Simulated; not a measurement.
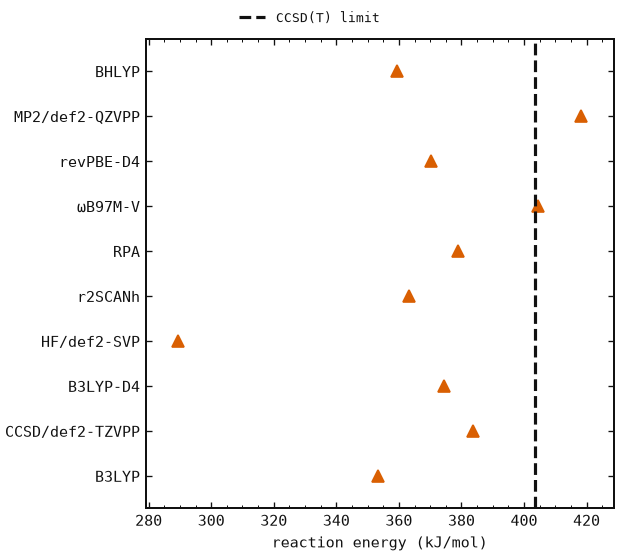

Electronic reaction energy of CH₆Cl₂Si₂ ([SiH3]C[SiH](Cl)Cl) → CH₅Si ([CH2][SiH3]) [doublet] + SiHCl₂ (Cl[SiH]Cl) [doublet] (SMILES in brackets) at several levels (functionals in def2-TZVPP unless a basis is named), isolated molecules at PBE0-D4 triple-zeta geometries, minima by their frequencies, no zero-point or thermal terms. The line is frozen-core CCSD(T) at the basis limit (MP2 extrapolated from triple and quadruple zeta, plus CCSD(T) less MP2 in a smaller set). RPA holds a correlation term that converges slowly with the basis, so part of the distance to the limit is basis error. No dispersion term is added to BHLYP, r2SCANh and B3LYP. The distance of MP2/def2-QZVPP, HF/def2-SVP and CCSD/def2-TZVPP to the limit includes basis error. The limit lies 9.9 kJ/mol from CCSD(T)/def2-TZVPP, so the line itself is uncertain by a part of that.

### What do zero-point energy and temperature add?

Zero-point change −17.3 kJ/mol; at 298.15 K and 1 bar the CCSD(T) limit plus thermal terms gives an enthalpy of reaction of 389.6 and a free energy of 332.1 kJ/mol (harmonic PBE0-D4 modes, ideal gas).

### Give the values.

```csv
level,kJ/mol,less CCSD(T) limit
BHLYP,359.5,−44.0
MP2/def2-QZVPP,418.3,14.8
revPBE-D4,370.2,−33.3
ωB97M-V,404.3,0.9
RPA,379.0,−24.5
r2SCANh,363.3,−40.2
HF/def2-SVP,289.4,−114.1
B3LYP-D4,374.5,−29.0
CCSD/def2-TZVPP,383.6,−19.9
B3LYP,353.4,−50.0
CCSD(T) limit,403.5,0.0
```

Known limits of this run: one conformer of each flexible molecule.
